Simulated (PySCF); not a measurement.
# C₂H₁₁NSi₃ (SMILES [SiH3]N[SiH]1C[SiH2]C1): what the fields show

Input file:

```
{"job": {"kind": "uv", "xc": "B3LYP", "basis": "def2-SVPD", "nstates": 8, "ntriplets": 3}, "charge": 0, "multiplicity": 1}
Si     2.315700    -0.608279     0.878245
N      1.639623     0.587296    -0.172215
Si    -0.024764     0.833590    -0.595319
C     -0.987145    -0.807055    -0.820521
Si    -2.010797    -0.494185     0.767606
C     -1.157010     1.215246     0.905904
H      2.292267    -1.931088     0.241475
H      1.545899    -0.650268     2.122387
H      3.698522    -0.188216     1.115128
H      2.293534     1.216654    -0.602606
H     -0.018168     1.794157    -1.703757
H     -0.371681    -1.701833    -0.800938
H     -1.582380    -0.856022    -1.728389
H     -1.712035    -1.411964     1.871244
H     -3.463034    -0.439130     0.562319
H     -1.829304     2.056070     0.756920
H     -0.636225     1.397056     1.842071
```

Command:

```sh
OMP_NUM_THREADS=1 python probes_run.py task.json out
```

Geometry: GFN2-xTB.

Method: B3LYP/def2-SVPD, SCF density, gas phase in PySCF 2.14.0.

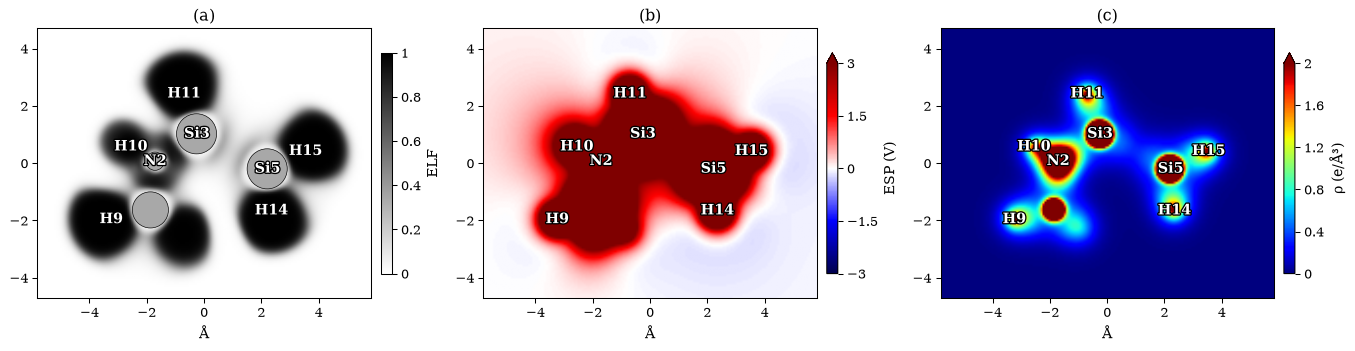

Figure 1. (a) electron localisation function; (b) molecular electrostatic potential; (c) total electron density on the plane of atoms H14, Si5 and H15. Grey discs cover the atomic cores in the ELF map.

Q: What do the fields say about this system?

A: Atoms in the plane: N, Si and H.
Si–N (1.73 Å): the density is about 1.1 e/Å³ at the midpoint; the ELF peaks at about 0.90 between the atoms (a polar covalent bond).
N–H (1.00 Å): ρ is about 2.8 e/Å³ halfway; the ELF climbs to about 1 towards the hydrogen, as it does in any bond to H; an ordinary covalent bond to hydrogen.
Si–H (1.47 Å): ρ is about 0.79 e/Å³ halfway; the ELF climbs to about 1 towards the hydrogen.
The potential has no marked negative region in this plane.

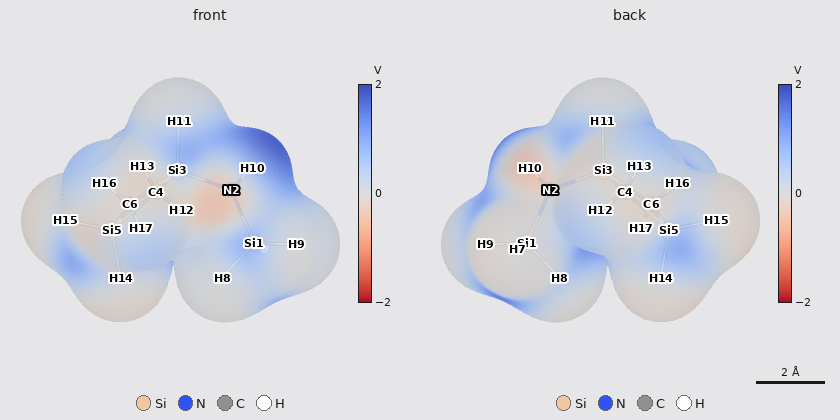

Figure 2. The electrostatic potential painted on the density surface at 0.002 e/bohr³, seen from the front and from behind; the colour scale runs from red (negative) to blue (positive).

Q: Which sites attract a positive test charge, and which a negative one?

A: A positive charge is drawn to the negative regions and a negative charge to the positive ones. The most negative region (about −0.4 V) lies over N2, the most positive (about +1.7 V) over H10.

Run time: the TDDFT B3LYP/def2-SVPD run behind this (17 atoms in its input) took 26 s (wall time) on one thread of AMD EPYC 9R45, with a peak memory of 0.88 GiB. The host was shared with other jobs, which can slow a run.
